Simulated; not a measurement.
# Stretching the linear Tc chain, moments started antiparallel

Does stretching change the magnetism or the channel count of the linear Tc chain, moments started antiparallel?

Method: DFT PBE, plane waves, PAW; relaxation of a chain's period, in the first sound run; inputs show where later runs differ.

## 1. The structure

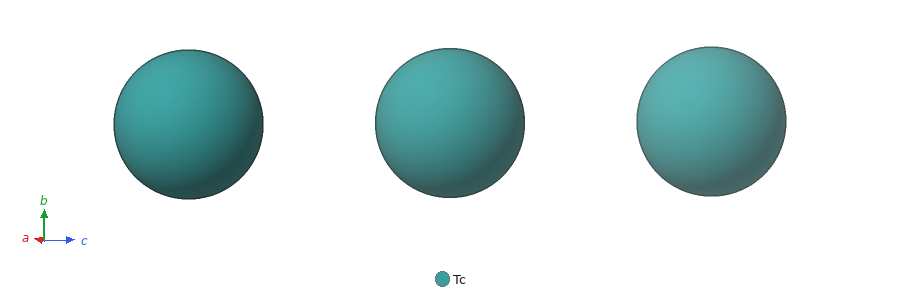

The cell as given, from the side, with the c axis across the page (technetium teal). Some periodic images of atoms are drawn too.

The cell holds 2 atoms: 2 Tc. Cell: a = 7.500 Å, b = 7.500 Å, c = 5.586 Å, α = 90.0°, β = 90.0°, γ = 90.0°. Vacuum lies along a and b. The structure's axis is c.

## 2. Relaxing the period

Band widths follow the bond lengths, so the chain is relaxed first. The atoms and the third cell vector are free; the box across stays fixed as vacuum. Moments are seeded so that a magnetic state can form if it lies lower. A Fermi-Dirac smearing is set since the result may be a metal. The pressure printed is a third of the stress's trace over the whole box, vacuum included; only the stress along the axis is relaxed.

input.yaml

```yaml
crystal:
  lattice:
    - [7.5, 0.0, 0.0]
    - [0.0, 7.5, 0.0]
    - [0.0, 0.0, 5.586]
  atoms:
    - { symbol: Tc, position: [0.5, 0.5, 0.0], spin: 2.0 }
    - { symbol: Tc, position: [0.5, 0.5, 0.5], spin: -2.0 }
magnetization:
  spin_polarized: true
kpoints:
  mp_grid: { grid: [1, 1, 15] }
scf:
  occupations: { method: fermi_dirac, width: 0.05 }
hamiltonian:
  xc: pbe
relax:
  cell: { fix: [a, b, alpha, beta, gamma] }
  max_steps: 60
```

Command:

```sh
dft run input.yaml --threads 4 --pin off --max-ram 8192MiB --backend cpu --events-out ev --progress --plain --runs-dir out
```

Numbers of over 12 decimals in the logs are rounded to 6 here.

The log of the run:

```text
Engine: dft, aarch64-unknown-linux-gnu
Pseudopotentials: kind: paw
Pseudopotential: Tc, paw, valence charge 15, recommended cutoff 500 eV (normal), Tc.paw
Functional definition: PBE
  parameter kappa = 0.804
  parameter beta = 0.066725
  exchange = pbe_x(kappa = kappa, mu = beta*pi^2/3)
  correlation = pbe_c(beta = beta)
Crystal: 2 atoms, lattice volume = 314.213 Å³
Basis set: ecut = 500 eV, 7981 PW (Γ), exchange–correlation on 120×120×90 points (8 copies of the dense FFT grid, shifted against one another)
Bands: 21, of which v1, the nominal top of the filled ones, is band 15 counted from 1 (14 counted from 0)
Symmetry: 16 space group operations
Space group: P4/mmm (ITA 123), of the structure as read, at distance tolerance 6.8e-5 Å
Magnetic group: BNS 123.348 (UNI 1008), of the structure as read, at distance tolerance 6.8e-5 Å
k-points: 8 of 15
Non-local potential: Tc, projectors of the file, l = 0: 3, l = 1: 3, l = 2: 2, l = 3: 2
PAW form: soft (Blöchl's): semilocal exchange-correlation on the pseudo side does not see the compensation charge
PAW one-centre angular grid: Tc, 590 points (default); XC on 64 Gauss nodes
Initial density: superposition of atomic densities (neutral atoms: chi_scale 0, normalization atom)
Starting moments: Σ|m| = 4 μB on 2 of 2 sites
Starting magnetic order: antiferromagnet; a translation exchanges its spin sublattices: spin-degenerate at every k-point
Initial wavefunctions: pseudopotential atomic-orbital guess
Functional: x = pbe(κ = 0.804, μ = 0.219515), c = pbe(β = 0.066725)
the translation (0, 0, 0.5) carries every atom to within crystal.symmetry.tolerance of an atom of its element with the starting moment reversed, but both spin channels are solved: the dense FFT box has an odd point count along it
SCF iter   1: F=—  HF=-10784.835806 eV  |F-HF|=—  |Δ(HF+E_count)|=         —  Δρ=1.82e-2 (↑1.82e-2 ↓1.82e-2)  dr2=2.42e0  dr2_m=6.95e-1  M=-0.001 μB ∫|m|=5.562 μB  β_m=0.30  ethr=3.10e-3  ⟨swp⟩=5.6  Hψ=1490  notcnv=0
Mixer restart at iter 1: flushing history
preconditioner: auto → LDOS  [metal: Δε(μ)=0.128 eV  Ē_g=2.404 eV  σ=0.050 eV  W_gap=0.46  n_scr=30 (ndim 8)  ℏωp=7.8 eV  f_vac=0.616  D(μ)=5.16/eV (n_scr^D=30)]
spin=Collinear: LDOS preconditioning applied to the charge; magnetization (m = ρ↑ − ρ↓) channel mixes plain (no charge-response kernel on spin).
SCF iter   2: F=—  HF=-10785.211187 eV  |F-HF|=—  |Δ(HF+E_count)|=   3.75e-1  Δρ=1.41e-2 (↑1.41e-2 ↓1.41e-2)  dr2=1.23e0  dr2_m=4.43e-1  M=-0.000 μB ∫|m|=5.964 μB  β_m=0.65  ethr=3.10e-3  ⟨swp⟩=2.9  Hψ=630  notcnv=0
preconditioner: auto → Resta (q_TF=auto, 1.844 Å⁻¹)  ε∞=11.2  [insulator: Δε(μ)=0.210 eV  Ē_g=2.457 eV  σ=0.050 eV  W_gap=0.61  n_scr=30 (ndim 8)  ℏωp=7.8 eV  f_vac=0.626  D(μ)=3.69/eV (n_scr^D=18)  ε∞_Penn≈11.2  vacuum switching on, ρ_ref=4.4e-4 e/Å³]
spin=Collinear: Resta preconditioning applied to the charge; magnetization (m = ρ↑ − ρ↓) channel mixes plain (no charge-response kernel on spin).
SCF iter   3: F=—  HF=-10786.077275 eV  |F-HF|=—  |Δ(HF+E_count)|=   8.66e-1  Δρ=4.11e-3 (↑4.10e-3 ↓4.11e-3)  dr2=2.58e-2  dr2_m=4.16e-2  M=-0.000 μB ∫|m|=7.083 μB  β_m=0.74  ethr=3.10e-3  ⟨swp⟩=3.0  Hψ=670  notcnv=0
SCF iter   4: F=—  HF=-10786.193355 eV  |F-HF|=—  |Δ(HF+E_count)|=         —  Δρ=3.29e-3 (↑3.29e-3 ↓3.29e-3)  dr2=4.60e-3  dr2_m=2.98e-2  M=-0.000 μB ∫|m|=7.499 μB  β_m=0.74  ethr=8.62e-5  ⟨swp⟩=2.5  Hψ=688  notcnv=0
Mixer restart at iter 4: flushing history
SCF iter   5: F=—  HF=-10786.195358 eV  |F-HF|=—  |Δ(HF+E_count)|=   2.00e-3  Δρ=1.54e-3 (↑1.53e-3 ↓1.54e-3)  dr2=4.79e-4  dr2_m=6.56e-3  M=0.000 μB ∫|m|=7.573 μB  β_m=0.87  ethr=1.53e-5  ⟨swp⟩=2.0  Hψ=654  notcnv=0
SCF iter   6: F=—  HF=-10786.195931 eV  |F-HF|=—  |Δ(HF+E_count)|=   5.73e-4  Δρ=2.87e-4 (↑2.85e-4 ↓2.87e-4)  dr2=8.57e-4  dr2_m=4.02e-5  M=-0.000 μB ∫|m|=7.629 μB  β_m=0.75  ethr=1.60e-6  ⟨swp⟩=3.0  Hψ=688  notcnv=0
SCF iter   7: F=—  HF=-10786.195876 eV  |F-HF|=—  |Δ(HF+E_count)|=   5.58e-5  Δρ=4.01e-5 (↑3.90e-5 ↓4.01e-5)  dr2=6.86e-6  dr2_m=2.93e-6  M=0.000 μB ∫|m|=7.634 μB  β_m=0.87  ethr=1.60e-6  ⟨swp⟩=2.0  Hψ=558  notcnv=0
SCF iter   8: F=—  HF=-10786.195897 eV  |F-HF|=—  |Δ(HF+E_count)|=   2.16e-5  Δρ=1.12e-5 (↑1.12e-5 ↓6.66e-6)  dr2=9.67e-7  dr2_m=1.06e-7  M=-0.000 μB ∫|m|=7.636 μB  β_m=0.86  ethr=2.29e-8  ⟨swp⟩=2.1  Hψ=580  notcnv=0
SCF iter   9: F=—  HF=-10786.195898 eV  |F-HF|=—  |Δ(HF+E_count)|=   2.44e-7  Δρ=4.35e-6 (↑3.62e-6 ↓4.35e-6)  dr2=3.51e-7  dr2_m=5.97e-9  M=0.000 μB ∫|m|=7.637 μB  β_m=0.83  ethr=3.22e-9  ⟨swp⟩=2.1  Hψ=498  notcnv=0
SCF iter  10: F=—  HF=-10786.195898 eV  |F-HF|=—  |Δ(HF+E_count)|=   5.05e-8  Δρ=1.34e-6 (↑1.06e-6 ↓1.34e-6)  dr2=5.85e-8  dr2_m=1.45e-9  M=-0.000 μB ∫|m|=7.637 μB  β_m=0.92  ethr=1.17e-9  ⟨swp⟩=2.1  Hψ=464  notcnv=0
SCF iter  11: F=-10786.195898 eV  HF=-10786.195898 eV  |F-HF|=1.19e-8  |Δ(HF+E_count)|=   1.68e-8  Δρ=3.90e-7 (↑3.51e-7 ↓3.90e-7)  dr2=8.55e-9  dr2_m=8.42e-11  M=-0.000 μB ∫|m|=7.637 μB  ethr=1.95e-10  ⟨swp⟩=2.0  Hψ=951  notcnv=0
SCF 1 converged in 11 iterations: F = -10786.195898 eV  dr2 = 8.55e-9
  greatest PAW one-centre occupation: 0.990 electrons in one spin orbital (limit 2), on the Tc atom at site 1 (counted from 0), in its partial waves of l = 0
relax step   1: F+E_penalty+E_count = -10786.19589754 eV  Δ(F+E_penalty+E_count) = +0.000e0 eV  max|allowed force component| = 2.524e-29 eV/Å  Δτ_max = 0.0000 Å  P = -1.868 GPa  Ω = 314.213 Å³  fix = [a, b, alpha, beta, gamma]  reactions: a -0.166, b -0.166 GPa  (11 SCF iters, dr2 threshold 1.00e-7 eV, accepted)
Crystal: 2 atoms, lattice volume = 298.895 Å³
Basis set: ecut = 500 eV, 7595 PW (Γ), exchange–correlation on 120×120×90 points (8 copies of the dense FFT grid, shifted against one another)
Initial density: handed on by an earlier stage of this run
Starting moments: Σ|m| = 4 μB on 2 of 2 sites; this step starts from the density that it was given
Initial wavefunctions: those handed on with the density
the translation (0, 0, 0.5) carries every atom to within crystal.symmetry.tolerance of an atom of its element with the starting moment reversed, but both spin channels are solved: the dense FFT box has an odd point count along it
iter 1 solved again at ethr=6.58e-5 eV; its pass at ethr=3.10e-3 eV (dr2=1.97e-2 eV) is discarded
SCF iter   1: F=—  HF=-10786.736225 eV  |F-HF|=—  |Δ(HF+E_count)|=         —  Δρ=4.20e-3 (↑4.20e-3 ↓4.20e-3)  dr2=2.16e-2  dr2_m=4.37e-2  M=0.000 μB ∫|m|=7.057 μB  β_m=0.30  ethr=6.58e-5  ⟨swp⟩=1.0  Hψ=1944  notcnv=0
[...]
SCF iter   6: F=—  HF=-10787.208229 eV  |F-HF|=—  |Δ(HF+E_count)|=   4.73e-6  Δρ=8.56e-6 (↑8.55e-6 ↓8.56e-6)  dr2=1.21e-6  dr2_m=7.18e-8  M=-0.000 μB ∫|m|=6.384 μB  β_m=0.96  ethr=3.47e-8  ⟨swp⟩=3.0  Hψ=552  notcnv=0
SCF iter   7: F=—  HF=-10787.208228 eV  |F-HF|=—  |Δ(HF+E_count)|=   4.39e-7  Δρ=2.64e-6 (↑2.64e-6 ↓2.64e-6)  dr2=8.84e-8  dr2_m=3.16e-9  M=0.000 μB ∫|m|=6.384 μB  β_m=0.98  ethr=4.03e-9  ⟨swp⟩=2.0  Hψ=470  notcnv=0
SCF iter   8: F=-10787.208228 eV  HF=-10787.208228 eV  |F-HF|=3.92e-8  |Δ(HF+E_count)|=   2.06e-7  Δρ=6.45e-7 (↑6.45e-7 ↓6.42e-7)  dr2=3.05e-9  dr2_m=1.57e-10  M=0.000 μB ∫|m|=6.384 μB  ethr=2.95e-10  ⟨swp⟩=2.0  Hψ=1116  notcnv=0
SCF 3 converged in 8 iterations: F = -10787.208228 eV  dr2 = 3.05e-9
relax step   3: F+E_penalty+E_count = -10787.20822846 eV  Δ(F+E_penalty+E_count) = -4.981e-1 eV  max|allowed force component| = 2.524e-29 eV/Å  Δτ_max = 0.0000 Å  P = -1.709 GPa  Ω = 283.577 Å³  energy of the carried Pulay correction = +2.455e-4 eV  fix = [a, b, alpha, beta, gamma]  reactions: a -0.175, b -0.175 GPa  (8 SCF iters, dr2 threshold 2.00e-7 eV, accepted)
[...]
relax step   4: F+E_penalty+E_count = -10787.57637146 eV  Δ(F+E_penalty+E_count) = -3.681e-1 eV  max|allowed force component| = 6.311e-30 eV/Å  Δτ_max = 0.0000 Å  P = -1.031 GPa  Ω = 268.259 Å³  energy of the carried Pulay correction = +3.719e-4 eV  fix = [a, b, alpha, beta, gamma]  reactions: a -0.194, b -0.194 GPa  (9 SCF iters, dr2 threshold 2.00e-7 eV, accepted)
[...]
relax step   5: F+E_penalty+E_count = -10787.67961765 eV  Δ(F+E_penalty+E_count) = -1.032e-1 eV  max|allowed force component| = 2.524e-29 eV/Å  Δτ_max = 0.0000 Å  P = +0.156 GPa  Ω = 252.584 Å³  energy of the carried Pulay correction = +5.041e-4 eV  fix = [a, b, alpha, beta, gamma]  reactions: a -0.217, b -0.217 GPa  (11 SCF iters, dr2 threshold 2.00e-7 eV, accepted)
[...]
relax step   6: F+E_penalty+E_count = -10787.68899187 eV  Δ(F+E_penalty+E_count) = -9.374e-3 eV  max|allowed force component| = 1.262e-29 eV/Å  Δτ_max = 0.0000 Å  P = -0.156 GPa  Ω = 256.043 Å³  energy of the carried Pulay correction = +4.746e-4 eV  fix = [a, b, alpha, beta, gamma]  reactions: a -0.213, b -0.213 GPa  (8 SCF iters, dr2 threshold 2.00e-7 eV, accepted)
Basis set: ecut = 500 eV, 6505 PW (Γ), exchange–correlation on 120×120×72 points (8 copies of the dense FFT grid, shifted against one another)
Initial wavefunctions: pseudopotential atomic-orbital guess (no wavefunctions were taken with the density)
iter 1 solved again at ethr=1.21e-7 eV; its pass at ethr=3.10e-3 eV (dr2=3.63e-5 eV) is discarded
SCF iter   1: F=—  HF=-10787.688167 eV  |F-HF|=—  |Δ(HF+E_count)|=         —  Δρ=4.47e-5 (↑4.47e-5 ↓4.47e-5)  dr2=2.35e-6  dr2_m=9.61e-7  M=0.000 μB ∫|m|=4.792 μB  β_m=0.65  ethr=1.21e-7  ⟨swp⟩=3.5  Hψ=1289  notcnv=0
preconditioner: auto → LDOS  [metal: Δε(μ)=0.081 eV  Ē_g=3.881 eV  σ=0.050 eV  W_gap=0.38  n_scr=10 (ndim 8)  ℏωp=8.7 eV  f_vac=0.655  D(μ)=4.34/eV (n_scr^D=22)]
spin=Collinear: LDOS preconditioning applied to the charge; magnetization (m = ρ↑ − ρ↓) channel mixes plain (no charge-response kernel on spin).
SCF iter   2: F=—  HF=-10787.688386 eV  |F-HF|=—  |Δ(HF+E_count)|=   2.20e-4  Δρ=2.26e-5 (↑2.26e-5 ↓2.26e-5)  dr2=3.56e-6  dr2_m=2.21e-7  M=0.000 μB ∫|m|=4.792 μB  β_m=0.30  ethr=7.82e-9  ⟨swp⟩=2.2  Hψ=295  notcnv=0
SCF iter   3: F=—  HF=-10787.688384 eV  |F-HF|=—  |Δ(HF+E_count)|=   2.47e-6  Δρ=2.51e-5 (↑2.51e-5 ↓2.51e-5)  dr2=2.04e-6  dr2_m=2.52e-7  M=0.000 μB ∫|m|=4.792 μB  β_m=0.38  ethr=7.82e-9  ⟨swp⟩=2.0  Hψ=218  notcnv=0
SCF iter   4: F=—  HF=-10787.688386 eV  |F-HF|=—  |Δ(HF+E_count)|=   1.61e-6  Δρ=4.19e-6 (↑4.19e-6 ↓4.19e-6)  dr2=5.20e-8  dr2_m=8.45e-9  M=0.000 μB ∫|m|=4.792 μB  β_m=0.69  ethr=6.82e-9  ⟨swp⟩=2.8  Hψ=293  notcnv=0
SCF iter   5: F=—  HF=-10787.688386 eV  |F-HF|=—  |Δ(HF+E_count)|=   6.13e-7  Δρ=1.48e-6 (↑1.48e-6 ↓1.48e-6)  dr2=6.65e-9  dr2_m=2.24e-9  M=0.000 μB ∫|m|=4.792 μB  β_m=0.77  ethr=1.73e-10  ⟨swp⟩=3.8  Hψ=332  notcnv=0
SCF iter   6: F=—  HF=-10787.688386 eV  |F-HF|=—  |Δ(HF+E_count)|=   8.34e-8  Δρ=4.31e-7 (↑4.31e-7 ↓4.31e-7)  dr2=3.63e-10  dr2_m=3.06e-10  M=0.000 μB ∫|m|=4.792 μB  β_m=0.87  ethr=2.22e-11  ⟨swp⟩=3.0  Hψ=282  notcnv=0
SCF iter   7: F=—  HF=-10787.688386 eV  |F-HF|=—  |Δ(HF+E_count)|=   1.07e-7  Δρ=1.27e-7 (↑1.27e-7 ↓1.27e-7)  dr2=1.61e-11  dr2_m=2.74e-11  M=0.000 μB ∫|m|=4.792 μB  β_m=0.93  ethr=1.21e-12  ⟨swp⟩=3.0  Hψ=309  notcnv=0
SCF iter   8: F=-10787.688386 eV  HF=-10787.688386 eV  |F-HF|=8.37e-11  |Δ(HF+E_count)|=   1.68e-8  Δρ=6.72e-8 (↑6.72e-8 ↓6.72e-8)  dr2=6.57e-12  dr2_m=6.62e-12  M=0.000 μB ∫|m|=4.792 μB  ethr=1.00e-12  ⟨swp⟩=5.0  Hψ=729  notcnv=0
SCF 7 converged in 8 iterations: F = -10787.688386 eV  dr2 = 6.57e-12
relax step   7: F+E_penalty+E_count = -10787.68838591 eV  Δ(F+E_penalty+E_count) = +6.060e-4 eV  max|allowed force component| = 0.000e0 eV/Å  Δτ_max = 0.0000 Å  P = -0.154 GPa  Ω = 256.043 Å³  fix = [a, b, alpha, beta, gamma]  reactions: a -0.212, b -0.212 GPa  stress off target by 3.90e-2 GPa on what of the cell is left free  SCF on the basis re-selected at this cell (its energy is not comparable with the rows above)  (8 SCF iters)
basis re-selected at this cell: Δ(F+E_penalty+E_count) = +6.060e-4 eV, ΔP = +0.001 GPa vs the last step (what re-selecting the basis moved, of the pressure what is left beyond the Pulay correction that the steps carried, after the strain that the cell walked since its last selection, with what the two solves' SCF thresholds leave and, on support functions, any second-order correction that the steps lacked; it is no measure of the basis error at this ecutwfc). The dense FFT grid was sized anew with the basis: this SCF ran on 60×60×36 points, the steps before it on 60×60×45, so part of this shift can come from that change (see relax.cell in the input reference). [rest of the remark cut]
SCF converged after 8 iterations
Magnetization: 0.0000 μB (15.0000 up, 15.0000 down)
Absolute magnetization: 4.7921 μB (∫|ρ↑−ρ↓|, with the PAW one-centre terms)
Spin contamination: 1.7501 ħ² per cell (⟨S²⟩ above its minimum at these occupations)
Per-site moments (μB) at R_I (Å): [(1.494462, 0.938823), (-1.494462, 0.938823)]
Free energy (F): -10787.688386 eV
Harris-Foulkes:  -10787.688386 eV  (|F-HF|=8.37e-11)
Internal energy: -10787.651721 eV  (E = F + TS)
E sigma→0 (E₀):  -10787.670053 eV
Entropy (-TS):   -0.036665 eV (-18.332 meV/atom)
Fermi energy:    -1.121222 eV
--- Per-component energies (eV) ---
  E_band       = -804.246192
  E_kinetic    = 1250.489191
  E_local      = -8025.903610  (includes V_loc(G=0)·N_el)
  E_nonlocal   = 574.720408
  E_hartree    = 3109.461921
  E_xc         = -472.937017
  E_vxc        = -581.274657  (∫ρ·V_xc dr)
  E_paw        = -6557.395068  (= ΣΔE_a)
  E_vpaw       = -241.201244  (= ΣTr[D̂ρ^β])
  E_aug_tail   = -0.000057  (compensation charges beyond the density's cutoff)
  E_ewald      = -666.087488
  E_smearing   = -0.036665  (= −TS)
  E_closure    = -0.000000  (closes the sum)
  Σ components = -10787.688386   (vs F -10787.688386, Δ=0.00e0)
--- Forces (eV/Å), atoms counted from 1 ---
  atom   1  Tc     0.00000000    -0.00000000     0.00000000
  atom   2  Tc     0.00000000     0.00000000     0.00000000
  max |Σ_I F_I| component: 1.26e-28 eV/Å
--- Stress (GPa, compression-positive) ---
       -0.211757       0.000000       0.000000
        0.000000      -0.211757       0.000000
        0.000000       0.000000      -0.038996
  P = ⅓ Tr σ = -0.1542 GPa (-1.542 kbar)
--- Relaxed structure (6 steps of the walk, 6 accepted, 1 SCFs on fresh bases) ---
  F+E_penalty+E_count = -10787.68838591 eV   max|allowed force component| = 0.000e0 eV/Å   (the final SCF, on the basis selected at the relaxed cell)
  cell:  # Å, volume = 256.0426 Å³
    - [7.5, 0.0, 0.0]
    - [0.0, 7.5, 0.0]
    - [0.0, 0.0, 4.551868]
  atoms:
    - { symbol: Tc, position: [0.5, 0.5, 0.0] }
    - { symbol: Tc, position: [0.5, 0.5, 0.500000] }
```

Elapsed: 16 s, on 4 threads of Arm Neoverse V2, shared host; peak memory 0.7 GiB; 59 s of CPU time.

Step by step:

| step | energy less that of the first step (eV) | largest force component (eV/Å) | pressure (GPa) | volume (Å³) |
| --- | --- | --- | --- | --- |
| 1 | 0.0000 | 0.0000 | -1.87 | 314.21 |
| 2 | -0.5142 | 0.0000 | -1.93 | 298.89 |
| 3 | -1.0123 | 0.0000 | -1.71 | 283.58 |
| 4 | -1.3805 | 0.0000 | -1.03 | 268.26 |
| 5 | -1.4837 | 0.0000 | 0.16 | 252.58 |
| 6 | -1.4931 | 0.0000 | -0.16 | 256.04 |
| 7* | -1.4925 | 0.0000 | -0.15 | 256.04 |

Relaxation steps marked * repeat the geometry before them on a plane-wave basis chosen anew for their cell, so energy and pressure can jump there.

The run keeps the 16 symmetry operations that it works with, so distortions that break them were not tested.

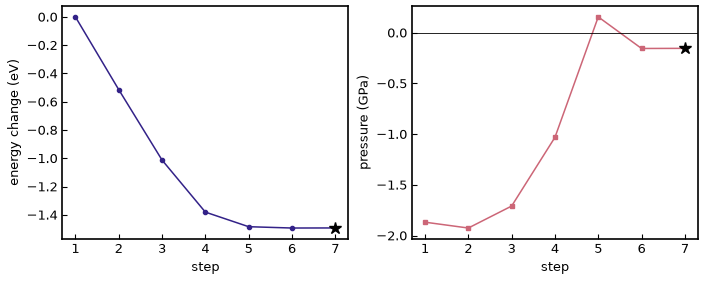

Energy and pressure along the relaxation. Stars mark steps on a basis chosen anew.

| cell as run | before | after | change |
| --- | --- | --- | --- |
| c (Å) | 5.586 | 4.552 | -18.5 % |

The relaxed structure:

```xyz
2
Lattice="7.5000 0.0000 0.0000 0.0000 7.5000 0.0000 0.0000 0.0000 4.5519" Properties=species:S:1:pos:R:3
Tc    3.7500    3.7500    0.0000
Tc    3.7500    3.7500    2.2759
```

This step gave:

```yaml
energy_at_zero_smearing: -10787.6701 eV
absolute_moment: 4.792 μB
cell_length_along_the_wire: 4.552 Å
```

Site moment by atom:

| atom | site moment (μB) |
| --- | --- |
| Tc1 | 1.49 |
| Tc2 | -1.49 |

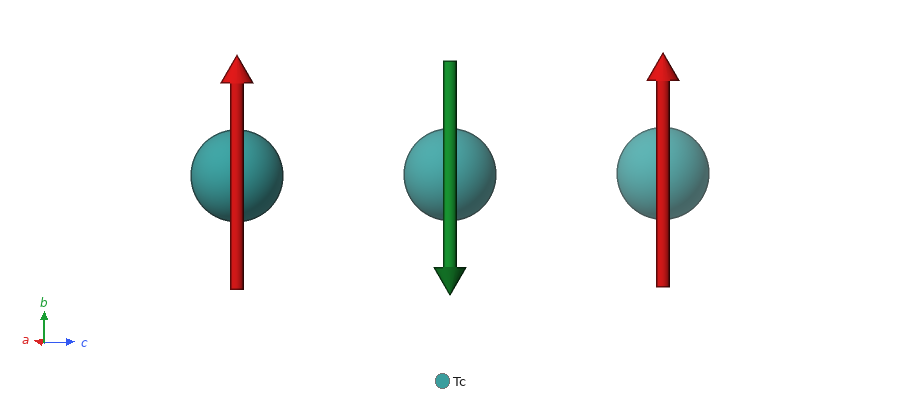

Site moment as arrows, the longest 1.49 μB. Up and down stand for the sign. Arrows give size and sign along the axis of quantisation, drawn up and down the page. The two directions have two colours. Some periodic images of atoms are drawn too.

The cell's length comes to 4.552 Å with an absolute moment of 4.79 μB a cell. That is -19 % against the start, more than a small adjustment.

[end of part 1 of 3]

[Logs are printed without paths, hosts, clocks, repeated set-up lines and the standing remarks that a program may print on its own settings, such as how far it seeks lower states.]

[Hosts, paths, dates, database ids (printed as entryN), source tags and the programs' standing remarks are cut or masked in the printed files.]
